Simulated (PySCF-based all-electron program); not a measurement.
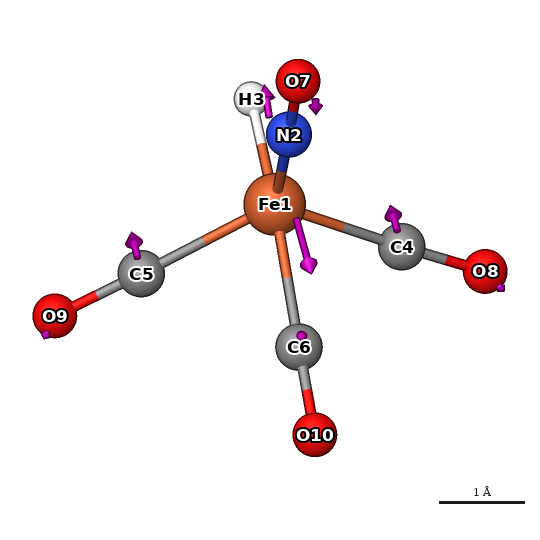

Arrows show the forces on the atoms, 0.2 Å of arrow for 1 eV/Å; forces under a tenth of the largest aren't drawn. The species is neutral and a spin singlet. Level of theory: PBE, all-electron, scalar-relativistic (Koelling-Harmon), large uncontracted Gaussian sets (PySCF-based all-electron program).

On which atom is the force largest, and how large is it?

On Fe1: 4.65 eV/Å.

List the force components in the frame of the picture (x right, y up, z towards the viewer), in eV/Å.

```csv
atom,Fx,Fy,Fz
Fe1,0.90,−3.26,3.19
N2,−0.31,1.98,−0.57
H3,−0.02,−0.24,−0.23
C4,−0.43,1.56,−1.34
C5,−0.37,1.57,−1.36
C6,0.06,0.26,0.52
O7,0.03,−0.96,−0.40
O8,0.36,−0.38,0.14
O9,−0.21,−0.44,0.24
O10,−0.02,−0.09,−0.19
```
